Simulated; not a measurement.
# Si on Pb(111): the work function

The potential energy of an electron, averaged over planes parallel to the surface, for a clean slab of Pb(111) and one with Si on its upper face (PBE). Zero is each slab's Fermi level.

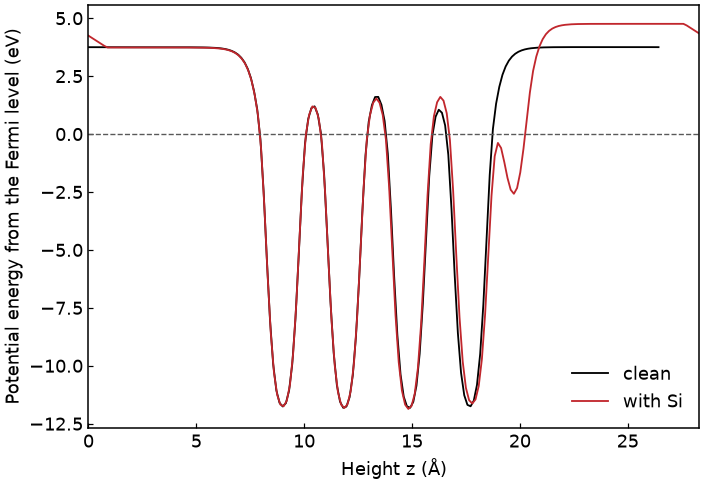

There is one Si atom to 21.2 Å² of surface. Si raises the work function of the covered face from 3.75 to 4.75 eV; the bare lower face of the same slab stays at 3.73 eV. A rise means that the layer carries a dipole with its negative end outwards, of 0.12 e Å for each adsorbate. The slopes at the cell's edges are the counter-step of the dipole correction.

Unless a measurement is named, the values are calculated.

What the underlying runs cost (PBE, cutoff 420 eV), all on 4 threads of Arm Neoverse V1, shared host:

| run | formula | atoms | k-mesh | wall time |
| --- | --- | --- | --- | --- |
| relaxation of atoms | Pb | 4 | 10×10×1 | 8.6 s |
| relaxation of atoms and DOS | SiPb8 | 18 | 5×5×1 | 7.4 min |
